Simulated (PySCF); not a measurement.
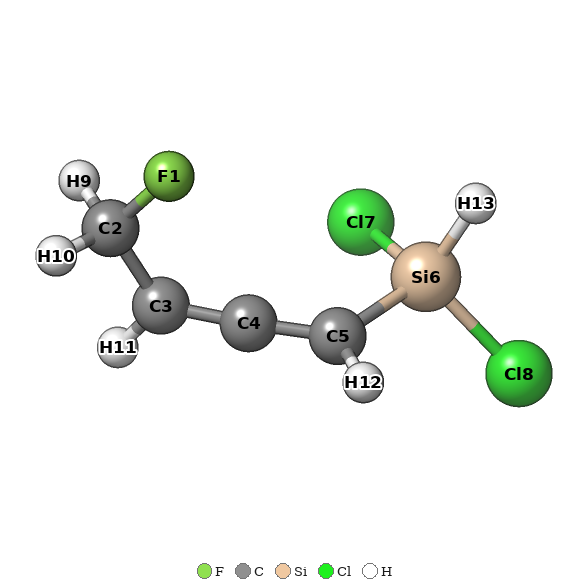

The computed structure is the end point of a GFN2-xTB optimisation. No frequency run is at hand to confirm it as a minimum. Properties computed with B3LYP/pcJ-1 indirect spin-spin coupling, non-relativistic, gas phase (PySCF 2.14.0). Isotopes: 13C, 19F, 1H, 29Si.

Give the spin–spin coupling constants of these pairs, with the number of bonds between them: F1/C2, C5/Si6, Si6/H13, F1/C3, F1/H10, F1/H9, C4/Si6, Si6/H12, F1/H11, F1/C4, C3/Si6.

```csv
pair,bonds apart,J (Hz)
"F1, C2",1,−232.7
"C5, Si6",1,−86.0
"Si6, H13",1,−315.6
"F1, C3",2,15.7
"F1, H10",2,51.7
"F1, H9",2,51.2
"C4, Si6",2,1.2
"Si6, H12",2,−4.4
"F1, H11",3,24.9
"F1, C4",3,8.0
"C3, Si6",3,−7.9
```

Density functionals are unreliable for couplings to fluorine, so those rows may be far off.

The geometry is semi-empirical. Around Si such bond lengths and angles can be off by a tenth of an ångström or more and by several degrees, and values that hang on the shape move with them.

The B3LYP/pcJ-1 indirect spin-spin coupling run behind this (13 atoms in its input) took 1.8 min of wall time on one thread of Arm Neoverse V1, with a peak memory of 1.1 GiB. The host was shared with other jobs, which can slow a run.
